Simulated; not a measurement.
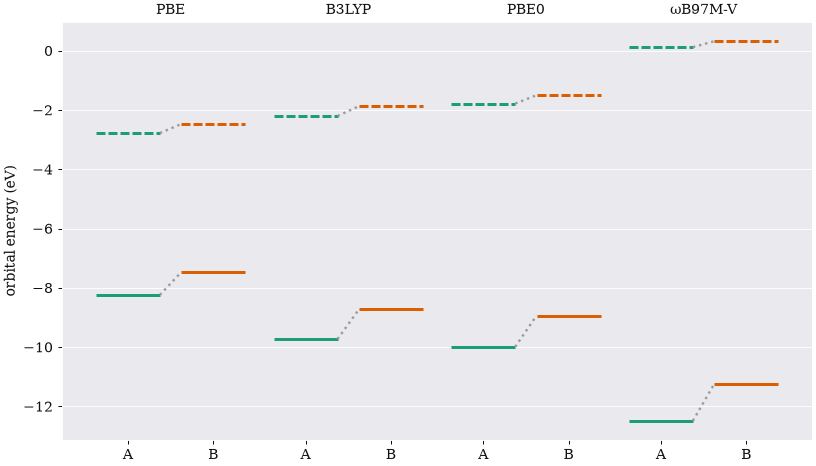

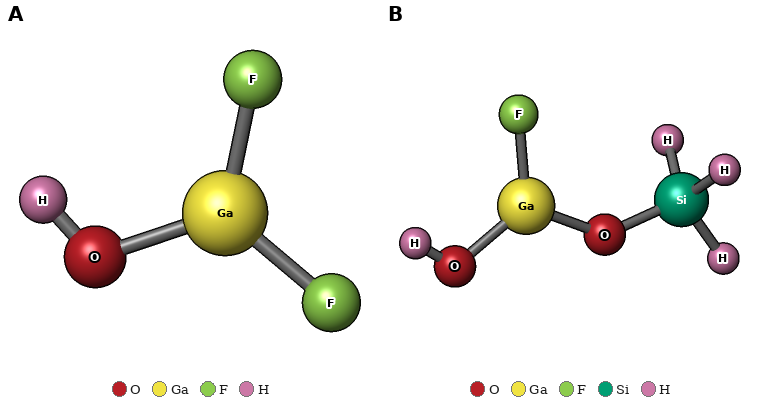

One change: A, GaHOF₂ (SMILES [OH][Ga]([F])[F]), becomes B, GaSiH₄O₂F (SMILES [OH][Ga]([F])[O][SiH3]). F on Ga is replaced by SiH₃O (bound through O). HOMO (solid) and LUMO (dashed) computed in def2-TZVPP at PBE0-D4/def2-TZVP geometries, both minima by their frequencies, gas phase. Empty levels above zero depend strongly on the basis.

> What does the change do to HOMO and LUMO?

PBE: the HOMO rises by 0.77 eV, the LUMO rises by 0.30 eV, and the separation goes from 5.46 to 5.00 eV. B3LYP: the HOMO rises by 1.00 eV, the LUMO rises by 0.33 eV, and the separation goes from 7.53 to 6.86 eV. PBE0: the HOMO rises by 1.06 eV, the LUMO rises by 0.28 eV, and the separation goes from 8.21 to 7.44 eV. ωB97M-V: the HOMO rises by 1.24 eV, the LUMO rises by 0.20 eV, and the separation goes from 12.61 to 11.57 eV.

> Do the functionals agree on the effect?

They agree on the direction for both levels; the HOMO shift lies between 0.77 and 1.24 eV and the LUMO shift between 0.20 and 0.33 eV, while the separations themselves differ by up to 7.1 eV between functionals.

Note: one conformer of each flexible molecule.
